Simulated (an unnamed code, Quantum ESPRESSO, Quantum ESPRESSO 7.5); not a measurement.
# 1T-BiSI, 1 layer: biaxial strain by an ASE script

Aim: band edges, gap and stiffness of 1T-BiSI, 1 layer under biaxial strain.

Main program and level: Quantum ESPRESSO 7.5; plane-wave DFT, PBE, GBRV ultrasoft pseudopotentials (geometry by the unnamed code with PAW datasets; geometry under PBE).

### 1. The starting structure

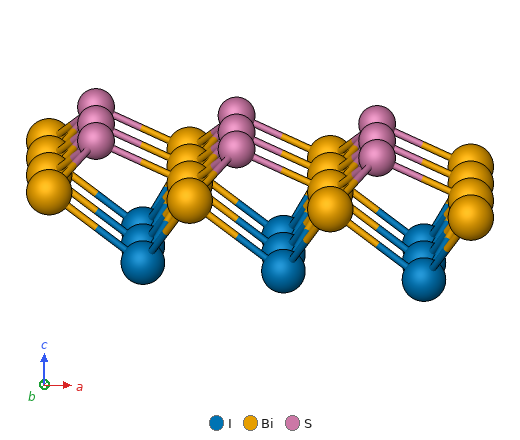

The cell as given, nearly edge on (iodine blue, bismuth orange, sulfur pink). 3×3×1 cells are drawn. Some periodic images of atoms are drawn too.

The cell holds 3 atoms: 1 I, 1 Bi and 1 S. Cell: a = 4.237 Å, b = 4.237 Å, c = 17.971 Å, α = 90.0°, β = 90.0°, γ = 120.0°. It derives from BiSI. Vacuum lies along c.

This sheet is a model structure: its symmetry is held, and its stability is not tested here.

### 2. Geometry from the unnamed code

The geometry comes first, from a plane-wave PAW code, so that the later runs on this slab share one structure.

input.yaml

```yaml
crystal:
  lattice:
    - [4.237, 0.0, 0.0]
    - [-2.1185, 3.6693496358, 0.0]
    - [0.0, 0.0, 17.9712880088]
  atoms:
    - { symbol: I, position: [0.6666666667, 0.3333333333, 0.4173323579] }
    - { symbol: Bi, position: [0.0, 0.0, 0.5202278845] }
    - { symbol: S, position: [0.3333333333, 0.6666666667, 0.5826676421] }
kpoints:
  mp_grid: { grid: [6, 6, 1] }
hamiltonian:
  xc: pbe
scf:
  occupations: { method: fermi_dirac, width: 0.05 }
  convergence: { dr2_threshold: 1.0e-08 }
efield:
  axis: 3
  dipole_correction: true
  ramp_position: 0.97
  ramp_width: 0.04
relax:
  f_tol: 0.01
  cell: { fix: [c, alpha, beta] }
output:
  write_potential: true
  write_density: true
  volumetric_format: npy
```

The run is started by

```console
$ dft run input.yaml --threads 2 --pin off --max-ram 4096MiB --backend cpu --events-out ev --progress --plain --runs-dir out
```

Numbers of over 12 decimals in the logs are rounded to 6 here.

Output:

```text
Warning: relax.cell: scf.convergence.dr2_threshold = 1e-8 eV is looser than the 3e-10 eV advised for a relaxation that steers and ends on the stress (1e-10 eV for each atom of the cell: 3). What an SCF threshold leaves in a stress goes as its square root, and in the free energy as the threshold itself, and one threshold admits the most on a small cell: [figures from the program's tests cut] Set scf.convergence.dr2_threshold to 3e-10 eV or tighter. The threshold is an SCF's pass mark: one that does not reach it within its budget of iterations ends unconverged, or closes short of it on a stop that the run arms, and scf.convergence.dr2_threshold's page says what that costs each kind of run
Engine: dft, aarch64-unknown-linux-gnu
Pseudopotentials: kind: paw
Pseudopotential: I, paw, valence charge 17, recommended cutoff 420 eV (normal), I.paw
Pseudopotential: Bi, paw, valence charge 15, recommended cutoff 420 eV (normal), Bi.paw
Pseudopotential: S, paw, valence charge 6, recommended cutoff 420 eV (normal), S.paw
Functional definition: PBE
  parameter kappa = 0.804
  parameter beta = 0.066725
  exchange = pbe_x(kappa = kappa, mu = beta*pi^2/3)
  correlation = pbe_c(beta = beta)
Crystal: 3 atoms, lattice volume = 279.400 Å³
Basis set: ecut = 420 eV, 5443 PW (Γ), exchange–correlation on 60×60×250 points (8 copies of the dense FFT grid, shifted against one another)
Bands: 23, of which v1, the nominal top of the filled ones, is band 19 counted from 1 (18 counted from 0)
Symmetry: 6 space group operations
Space group: P3m1 (ITA 156), of the structure as read, at distance tolerance 6.5e-5 Å
k-points: 7 of 36 (time reversal used)
Non-local potential: I, projectors of the file, l = 0: 2, l = 1: 2, l = 2: 2, l = 3: 2
Non-local potential: Bi, projectors of the file, l = 0: 2, l = 1: 2, l = 2: 2, l = 3: 2
Non-local potential: S, projectors of the file, l = 0: 2, l = 1: 2, l = 2: 2
PAW form: soft (Blöchl's): semilocal exchange-correlation on the pseudo side does not see the compensation charge
PAW one-centre angular grid: I, 590 points (default); XC on 64 Gauss nodes
PAW one-centre angular grid: Bi, 590 points (default); XC on 64 Gauss nodes
PAW one-centre angular grid: S, 110 points (default); XC on 64 Gauss nodes
Initial density: superposition of atomic densities (neutral atoms: chi_scale 0, normalization atom), corrected by the library's trained network
Initial wavefunctions: pseudopotential atomic-orbital guess
Functional: x = pbe(κ = 0.804, μ = 0.219515), c = pbe(β = 0.066725)
SCF iter   1: F=—  HF=-20812.373503 eV  |F-HF|=—  |Δ(HF+E_count)|=         —  Δρ=1.02e-3  dr2=2.08e-2  ethr=1.77e-3  p=-0.024 e·Å  D=-1.57e-2 V/Å  ΔV_dip=0.28 eV  dr2_dipole=7.61e-3  V_vac-E_F(+/−)=5.38/5.10 eV  ⟨swp⟩=9.0  Hψ=952  notcnv=0
efield: sawtooth ramp at fractional position 0.9700 (set: `efield.ramp_position`, or a place that a band, a saddle search or an elastic batch's reference lends), width 0.0400; the density the first Hamiltonian is built on has a dipole p = -0.024 e·Å; the dipole correction subtracts the counter field D = -1.57e-2 V/Å, which shifts the + side's vacuum level by +0.28 eV against the − side's; the planar-averaged density in the ramp window peaks in size at 8.3e-6 e/Å³
preconditioner: auto → Resta (q_TF=auto, 1.957 Å⁻¹)  ε∞=2.0  [insulator: Δε(μ)=1.532 eV  Ē_g=9.225 eV  σ=0.050 eV  W_gap=1.00  n_scr=40 (ndim 8)  ℏωp=9.4 eV  f_vac=0.644  D(μ)=0.00/eV (n_scr^D=0)  ε∞_Penn≈2.0  vacuum switching on, ρ_ref=6.2e-3 e/Å³]
SCF iter   2: F=—  HF=-20812.377839 eV  |F-HF|=—  |Δ(HF+E_count)|=   4.34e-3  Δρ=1.49e-3  dr2=3.77e-2  ethr=5.46e-5  p=-0.067 e·Å  D=-4.34e-2 V/Å  ΔV_dip=0.78 eV  dr2_dipole=7.76e-3  V_vac-E_F(+/−)=5.67/4.89 eV  ⟨swp⟩=3.3  Hψ=319  notcnv=0
SCF iter   3: F=—  HF=-20812.372969 eV  |F-HF|=—  |Δ(HF+E_count)|=   4.87e-3  Δρ=3.21e-4  dr2=6.02e-4  ethr=5.46e-5  p=-0.050 e·Å  D=-3.25e-2 V/Å  ΔV_dip=0.58 eV  dr2_dipole=2.62e-4  V_vac-E_F(+/−)=5.59/5.01 eV  ⟨swp⟩=2.6  Hψ=222  notcnv=0
SCF iter   4: F=—  HF=-20812.373321 eV  |F-HF|=—  |Δ(HF+E_count)|=   3.53e-4  Δρ=1.62e-4  dr2=2.21e-4  ethr=1.59e-6  p=-0.060 e·Å  D=-3.86e-2 V/Å  ΔV_dip=0.69 eV  dr2_dipole=3.55e-6  V_vac-E_F(+/−)=5.66/4.96 eV  ⟨swp⟩=2.7  Hψ=347  notcnv=0
SCF iter   5: F=—  HF=-20812.373325 eV  |F-HF|=—  |Δ(HF+E_count)|=   4.12e-6  Δρ=6.63e-5  dr2=1.80e-5  ethr=5.82e-7  p=-0.060 e·Å  D=-3.90e-2 V/Å  ΔV_dip=0.70 eV  dr2_dipole=4.70e-8  V_vac-E_F(+/−)=5.67/4.97 eV  ⟨swp⟩=2.0  Hψ=195  notcnv=0
SCF iter   6: F=—  HF=-20812.373326 eV  |F-HF|=—  |Δ(HF+E_count)|=   1.85e-7  Δρ=1.50e-5  dr2=9.52e-7  ethr=4.74e-8  p=-0.061 e·Å  D=-3.97e-2 V/Å  ΔV_dip=0.71 eV  dr2_dipole=2.02e-8  V_vac-E_F(+/−)=5.69/4.97 eV  ⟨swp⟩=3.0  Hψ=303  notcnv=0
SCF iter   7: F=—  HF=-20812.373159 eV  |F-HF|=—  |Δ(HF+E_count)|=   1.67e-4  Δρ=4.77e-6  dr2=1.14e-7  ethr=2.51e-9  p=-0.061 e·Å  D=-3.98e-2 V/Å  ΔV_dip=0.71 eV  dr2_dipole=2.42e-10  V_vac-E_F(+/−)=5.69/4.97 eV  ⟨swp⟩=2.0  Hψ=259  notcnv=0
SCF iter   8: F=-20812.373159 eV  HF=-20812.373159 eV  |F-HF|=6.33e-9  |Δ(HF+E_count)|=   2.01e-7  Δρ=1.23e-6  dr2=4.93e-9  ethr=2.63e-11  p=-0.061 e·Å  D=-3.98e-2 V/Å  ΔV_dip=0.71 eV  dr2_dipole=4.43e-11  V_vac-E_F(+/−)=5.69/4.97 eV  ⟨swp⟩=9.0  Hψ=1236  notcnv=0
SCF 1 converged in 8 iterations: F = -20812.373159 eV  dr2 = 4.93e-9
  greatest PAW one-centre occupation: 0.999 electrons in one spin orbital (limit 2), on the I atom at site 0 (counted from 0), in its partial waves of l = 2
relax step   1: F+E_penalty+E_count = -20812.37315888 eV  Δ(F+E_penalty+E_count) = +0.000e0 eV  max|allowed force component| = 1.717e0 eV/Å  Δτ_max = 0.0000 Å  P = +2.020 GPa  Ω = 279.400 Å³  fix = [c, alpha, beta]  reactions: c +2.491 GPa  (8 SCF iters, accepted)
Crystal: 3 atoms, lattice volume = 283.515 Å³
Basis set: ecut = 420 eV, 5563 PW (Γ), exchange–correlation on 60×60×250 points (8 copies of the dense FFT grid, shifted against one another)
Initial density: handed on by an earlier stage of this run
Initial wavefunctions: those handed on with the density
iter 1 solved again at ethr=5.11e-4 eV; its pass at ethr=3.10e-3 eV (dr2=1.94e-1 eV) is discarded
SCF iter   1: F=—  HF=-20812.727704 eV  |F-HF|=—  |Δ(HF+E_count)|=         —  Δρ=3.81e-3  dr2=1.95e-1  ethr=5.11e-4  p=-0.062 e·Å  D=-3.98e-2 V/Å  ΔV_dip=0.71 eV  dr2_dipole=4.06e-2  V_vac-E_F(+/−)=5.64/4.92 eV  ⟨swp⟩=1.3  Hψ=1055  notcnv=0
[...]
SCF iter   4: F=—  HF=-20812.725684 eV  |F-HF|=—  |Δ(HF+E_count)|=   1.01e-3  Δρ=2.53e-4  dr2=1.93e-4  ethr=1.89e-5  p=-0.038 e·Å  D=-2.50e-2 V/Å  ΔV_dip=0.45 eV  dr2_dipole=1.78e-5  V_vac-E_F(+/−)=5.61/5.16 eV  ⟨swp⟩=1.3  Hψ=174  notcnv=0
SCF iter   5: F=—  HF=-20812.725686 eV  |F-HF|=—  |Δ(HF+E_count)|=   1.71e-6  Δρ=7.73e-5  dr2=1.46e-5  ethr=5.09e-7  p=-0.039 e·Å  D=-2.56e-2 V/Å  ΔV_dip=0.46 eV  dr2_dipole=4.20e-9  V_vac-E_F(+/−)=5.61/5.15 eV  ⟨swp⟩=2.3  Hψ=226  notcnv=0
SCF iter   6: F=—  HF=-20812.725627 eV  |F-HF|=—  |Δ(HF+E_count)|=   5.90e-5  Δρ=2.24e-5  dr2=1.22e-6  ethr=3.83e-8  p=-0.039 e·Å  D=-2.56e-2 V/Å  ΔV_dip=0.46 eV  dr2_dipole=2.58e-9  V_vac-E_F(+/−)=5.60/5.14 eV  ⟨swp⟩=2.0  Hψ=227  notcnv=0
SCF iter   7: F=—  HF=-20812.725462 eV  |F-HF|=—  |Δ(HF+E_count)|=   1.65e-4  Δρ=4.11e-6  dr2=3.67e-8  ethr=3.20e-9  p=-0.039 e·Å  D=-2.56e-2 V/Å  ΔV_dip=0.46 eV  dr2_dipole=1.40e-10  V_vac-E_F(+/−)=5.60/5.14 eV  ⟨swp⟩=2.0  Hψ=248  notcnv=0
SCF iter   8: F=-20812.725462 eV  HF=-20812.725462 eV  |F-HF|=3.54e-9  |Δ(HF+E_count)|=   6.32e-8  Δρ=1.06e-6  dr2=3.17e-9  ethr=2.63e-11  p=-0.039 e·Å  D=-2.56e-2 V/Å  ΔV_dip=0.46 eV  dr2_dipole=2.60e-10  V_vac-E_F(+/−)=5.60/5.14 eV  ⟨swp⟩=10.1  Hψ=1168  notcnv=0
SCF 3 converged in 8 iterations: F = -20812.725462 eV  dr2 = 3.17e-9
relax step   3: F+E_penalty+E_count = -20812.72546215 eV  Δ(F+E_penalty+E_count) = -2.966e-2 eV  max|allowed force component| = 1.074e-1 eV/Å  Δτ_max = 0.0937 Å  P = -0.096 GPa  Ω = 276.844 Å³  energy of the carried Pulay correction = +1.262e-4 eV  fix = [c, alpha, beta]  reactions: c +0.016 GPa  (8 SCF iters, accepted)
[...]
relax step   4: F+E_penalty+E_count = -20812.72732010 eV  Δ(F+E_penalty+E_count) = -1.858e-3 eV  max|allowed force component| = 2.515e-2 eV/Å  Δτ_max = 0.0135 Å  P = -0.045 GPa  Ω = 274.655 Å³  energy of the carried Pulay correction = +2.352e-4 eV  fix = [c, alpha, beta]  reactions: c -0.020 GPa  (7 SCF iters, accepted)
[...]
relax step   5: F+E_penalty+E_count = -20812.72751838 eV  Δ(F+E_penalty+E_count) = -1.983e-4 eV  max|allowed force component| = 5.392e-3 eV/Å  Δτ_max = 0.0021 Å  P = -0.005 GPa  Ω = 273.864 Å³  energy of the carried Pulay correction = +2.747e-4 eV  fix = [c, alpha, beta]  reactions: c -0.005 GPa  (6 SCF iters, accepted)
Initial wavefunctions: pseudopotential atomic-orbital guess (no wavefunctions were taken with the density)
iter 1 solved again at ethr=2.63e-6 eV; its pass at ethr=3.10e-3 eV (dr2=1.00e-3 eV) is discarded
SCF iter   1: F=—  HF=-20812.727475 eV  |F-HF|=—  |Δ(HF+E_count)|=         —  Δρ=1.34e-5  dr2=9.65e-8  ethr=2.63e-6  p=-0.035 e·Å  D=-2.31e-2 V/Å  ΔV_dip=0.41 eV  dr2_dipole=1.53e-11  V_vac-E_F(+/−)=5.54/5.13 eV  ⟨swp⟩=3.0  Hψ=1347  notcnv=0
efield: sawtooth ramp at fractional position 0.9700 (set: `efield.ramp_position`, or a place that a band, a saddle search or an elastic batch's reference lends), width 0.0400; the density the first Hamiltonian is built on has a dipole p = -0.035 e·Å; the dipole correction subtracts the counter field D = -2.31e-2 V/Å, which shifts the + side's vacuum level by +0.41 eV against the − side's; the planar-averaged density in the ramp window peaks in size at 5.7e-6 e/Å³
eigensolver tolerance schedule: the retry pair's looser diagonalisation over-reported the residual by 10371.62 of it (diagonalisation noise at an unbounded share of the residual, at the tolerance the schedule requests for it); recorded, not acted on — ethr = c·dr2/N_el stays at c = 1.0e-1
preconditioner: auto → Resta (q_TF=auto, 1.963 Å⁻¹)  ε∞=2.2  [insulator: Δε(μ)=1.966 eV  Ē_g=8.745 eV  σ=0.050 eV  W_gap=1.00  n_scr=40 (ndim 8)  ℏωp=9.5 eV  f_vac=0.616  D(μ)=0.00/eV (n_scr^D=0)  ε∞_Penn≈2.2  vacuum switching on, ρ_ref=5.5e-3 e/Å³]
SCF iter   2: F=—  HF=-20812.727250 eV  |F-HF|=—  |Δ(HF+E_count)|=   2.25e-4  Δρ=5.95e-6  dr2=1.78e-8  ethr=2.54e-10  p=-0.035 e·Å  D=-2.31e-2 V/Å  ΔV_dip=0.41 eV  dr2_dipole=1.38e-10  V_vac-E_F(+/−)=5.54/5.13 eV  ⟨swp⟩=4.0  Hψ=450  notcnv=0
SCF iter   3: F=-20812.727250 eV  HF=-20812.727250 eV  |F-HF|=3.05e-9  |Δ(HF+E_count)|=   2.06e-8  Δρ=1.47e-6  dr2=5.24e-9  ethr=2.63e-11  p=-0.035 e·Å  D=-2.31e-2 V/Å  ΔV_dip=0.41 eV  dr2_dipole=4.44e-10  V_vac-E_F(+/−)=5.54/5.13 eV  ⟨swp⟩=13.3  Hψ=1366  notcnv=0
SCF 6 converged in 3 iterations: F = -20812.727250 eV  dr2 = 5.24e-9
relax step   6: F+E_penalty+E_count = -20812.72724986 eV  Δ(F+E_penalty+E_count) = +2.685e-4 eV  max|allowed force component| = 5.385e-3 eV/Å  Δτ_max = 0.0000 Å  P = -0.005 GPa  Ω = 273.864 Å³  fix = [c, alpha, beta]  reactions: c -0.005 GPa  stress off target by 5.43e-3 GPa on what of the cell is left free  SCF on the basis re-selected at this cell (its energy is not comparable with the rows above)  (3 SCF iters)
basis re-selected at this cell: Δ(F+E_penalty+E_count) = +2.685e-4 eV, ΔP = -0.000 GPa vs the last step (what re-selecting the basis moved, of the pressure what is left beyond the Pulay correction that the steps carried, after the strain that the cell walked since its last selection, with what the two solves' SCF thresholds leave and, on support functions, any second-order correction that the steps lacked; it is no m [...]
SCF converged after 3 iterations
Free energy (F): -20812.727250 eV
Harris-Foulkes:  -20812.727250 eV  (|F-HF|=3.05e-9)
Internal energy: -20812.727250 eV  (E = F + TS)
E sigma→0 (E₀):  -20812.727250 eV
Fermi energy:    -0.876647 eV
Dipole field:    D = -0.023059 V/Å  (p = -0.034898 e·Å, saw-weighted, corrected)
Work function:   Φ+ = 5.5437 eV   Φ− = 5.1293 eV
Levels:          The Fermi level and band energies are counted from a zero that moves with the ramp; work functions are not
--- Per-component energies (eV) ---
  E_band       = -817.795010
  E_kinetic    = 594.000651
  E_local      = -16958.424831  (includes V_loc(G=0)·N_el)
  E_nonlocal   = 499.762220
  E_hartree    = 8056.397859
  E_xc         = -376.040928
  E_vxc        = -359.308832  (∫ρ·V_xc dr)
  E_paw        = -16078.648699  (= ΣΔE_a)
  E_vpaw       = -706.458620  (= ΣTr[D̂ρ^β])
  E_aug_tail   = -0.000432  (compensation charges beyond the density's cutoff)
  E_efield     = 0.000402  (sawtooth field / dipole correction)
  E_vefield    = -0.158305  (∫n·V_field dr)
  E_ewald      = 3450.226510
  E_smearing   = -0.000000  (= −TS)
  E_closure    = -0.000000  (closes the sum)
  Σ components = -20812.727250   (vs F -20812.727250, Δ=0.00e0)
--- Forces (eV/Å), atoms counted from 1 ---
  atom   1  I     -0.00000000     0.00000000     0.00465483
  atom   2  Bi    -0.00000000     0.00000000    -0.00538498
  atom   3  S      0.00000000    -0.00000000     0.00072913
  max |Σ_I F_I| component: 1.02e-6 eV/Å
--- Stress (GPa, compression-positive) ---
       -0.005429       0.000000       0.000000
        0.000000      -0.005429      -0.000000
        0.000000      -0.000000      -0.005390
  P = ⅓ Tr σ = -0.0054 GPa (-0.054 kbar)
--- Band table (eV; the first three rows and the last of 7) ---
  k-point 0: bands = [... 15 lower, -3.2460, -2.3615, -2.1529, -2.1529, 0.0495, 0.9452, 0.9452, 3.7171]
  k-point 1: bands = [... 15 lower, -3.2432, -2.8623, -2.2291, -1.9393, 0.3206, 1.3250, 1.3308, 4.0735]
  k-point 2: bands = [... 15 lower, -4.0396, -2.8595, -2.4222, -2.3633, 0.5863, 1.8611, 2.0291, 3.9808]
  k-point 6: bands = [... 15 lower, -4.6674, -2.9612, -2.9347, -2.1893, 1.7267, 1.8845, 2.0600, 5.6767]
--- Relaxed structure (5 steps of the walk, 5 accepted, 1 SCFs on fresh bases) ---
  F+E_penalty+E_count = -20812.72724986 eV   max|allowed force component| = 5.385e-3 eV/Å   (the final SCF, on the basis selected at the relaxed cell)
  cell:  # Å, volume = 273.8644 Å³
    - [4.194816, 0, 0]
    - [-2.097408, 3.632817, 0]
    - [0, 0, 17.9712880088]
  atoms:
    - { symbol: I, position: [0.666667, 0.333333, 0.401069] }
    - { symbol: Bi, position: [2.1008011987689644e-19, 4.2016023975379307e-19, 0.522546] }
    - { symbol: S, position: [0.333333, 0.666667, 0.596613] }
```

Run time: 16 s. Hardware: 2 threads of Arm Neoverse V1, shared host; peak memory 0.47 GiB.

Relaxation path:

```
step  energy less that of the first step (eV)  largest force component (eV/Å)  pressure (GPa)  volume (Å³)
   1                                   0.0000                          1.7171            2.02       279.40
   2                                  -0.3226                          0.3240            0.19       283.51
   3                                  -0.3523                          0.1074           -0.10       276.84
   4                                  -0.3542                          0.0251           -0.05       274.66
   5                                  -0.3544                          0.0054           -0.01       273.86
  6*                                  -0.3541                          0.0054           -0.01       273.86
```

Relaxation steps marked * repeat the geometry before them on a plane-wave basis chosen anew for their cell, so energy and pressure can jump there.

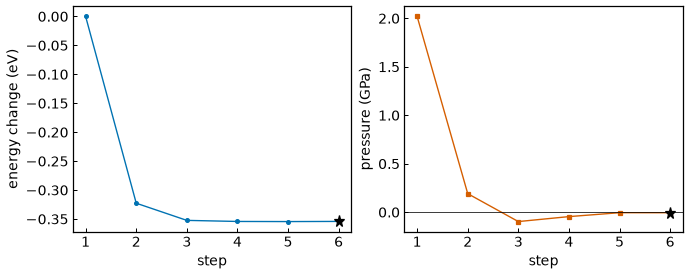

Energy and pressure along the relaxation. Stars mark steps on a basis chosen anew.

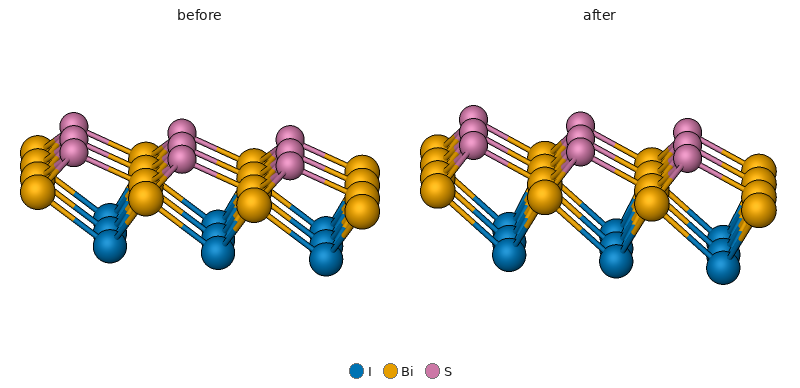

Before and after, at one scale.

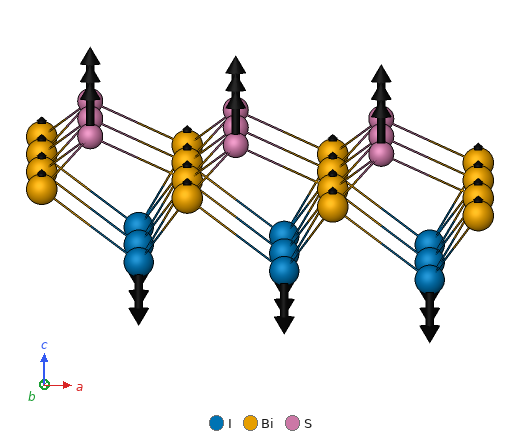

Displacements in the relaxation, exaggerated, measured against the changing cell; the longest in the cell stands for 0.29 Å. 3×3×1 cells are drawn. Some periodic images of atoms are drawn too.

```
cell as run  before  after  change
      a (Å)   4.237  4.195  -1.0 %
      b (Å)   4.237  4.195  -1.0 %
```

The atoms that moved most (Å, along periodic axes as changes of fractional coordinates times the final cell, across vacuum about the mean position):

```
atom     dx     dy      dz  length
  I1  0.000  0.000  -0.292   0.292
  S3  0.000  0.000   0.251   0.251
 Bi2  0.000  0.000   0.042   0.042
```

The relaxed structure:

```cif
data_structure
_symmetry_space_group_name_H-M 'P 1'
_symmetry_Int_Tables_number 1
_cell_length_a 4.1948
_cell_length_b 4.1948
_cell_length_c 17.9713
_cell_angle_alpha 90.000
_cell_angle_beta 90.000
_cell_angle_gamma 120.000
_cell_volume 273.86
loop_
_atom_site_label
_atom_site_type_symbol
_atom_site_fract_x
_atom_site_fract_y
_atom_site_fract_z
_atom_site_occupancy
I1 I 0.66667 0.33333 0.40107 1
Bi2 Bi 0.00000 0.00000 0.52255 1
S3 S 0.33333 0.66667 0.59661 1
```

This step gave:

* free energy: -20812.7272 eV
* Fermi energy: -0.8766 eV
* gap by band count: 1.965 eV
* symmetry operations: 6
* dipole along the normal: -0.03490 e·Å
* vacuum level at the upper face over a Fermi level inside the gap: 5.544 eV
* vacuum level at the lower face over a Fermi level inside the gap: 5.129 eV

[end of part 1 of 2]

[Logs are printed without paths, hosts, clocks, repeated set-up lines and the standing remarks that a program may print on its own settings, such as how far it seeks lower states.]

[Hosts, paths, dates, database ids (printed as entryN), source tags and the programs' standing remarks are cut or masked in the printed files.]

[Maps of the electrostatic potential energy from the unnamed code leave out the sawtooth potential of an applied field or a dipole correction, so their vacuum need not be flat; planar profiles and work functions include it.]
